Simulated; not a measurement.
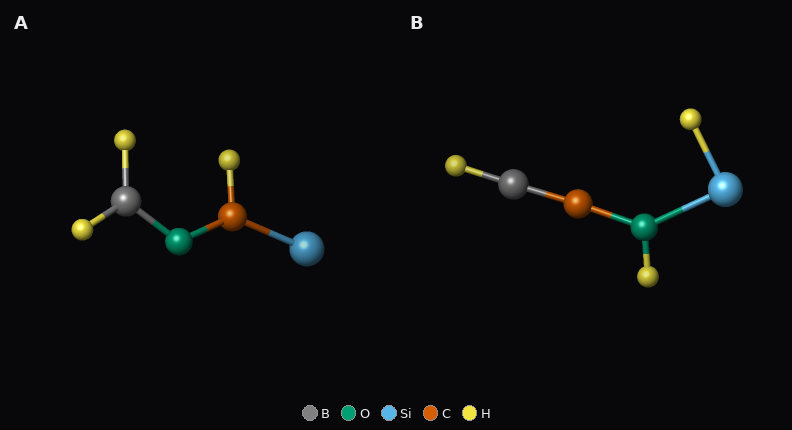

2 stationary structures of one formula. Geometries: PBE0-D4/def2-TZVP. Electronic energies: RHF-CCSD(T) (frozen core)/def2-TZVPP, without zero-point energy. No frequency run is at hand to confirm each as a minimum. Each is one conformer, not always the lowest.

**Rank them by energy, lowest first.**

A is lowest (Cs); B lies 3.875 eV above it (Cs).

Give E(B) − E(A) in eV at these levels too: r2SCAN-D4/def2-TZVPP; B3LYP-D4/def2-TZVPP; RHF-CCSD(T) (frozen core)/def2-TZVPP; PBE-D4/def2-TZVPP; PBE0-D4/def2-TZVP; ωB97M-V/def2-TZVPP; PBE0-D4/def2-TZVPP.

```
                               level  E(B) − E(A) (eV)
                r2SCAN-D4/def2-TZVPP            +3.643
                 B3LYP-D4/def2-TZVPP            +3.657
RHF-CCSD(T) (frozen core)/def2-TZVPP            +3.875
                   PBE-D4/def2-TZVPP            +3.458
                   PBE0-D4/def2-TZVP            +3.751
                  ωB97M-V/def2-TZVPP            +3.795
                  PBE0-D4/def2-TZVPP            +3.722
```

Run times: 14 timed runs behind this (inputs of 7 atoms) took 1.9 to 77 s of wall time each (median 4.9 s), on 2 threads of Arm Neoverse V1. For example: PBE-D4/def2-TZVPP (2 runs), 1.9 to 2.5 s each; PBE0-D4/def2-TZVP (2 runs), 37 to 77 s each. Each time covers all that its run computed. The hosts were shared with other jobs. The program was a development build.
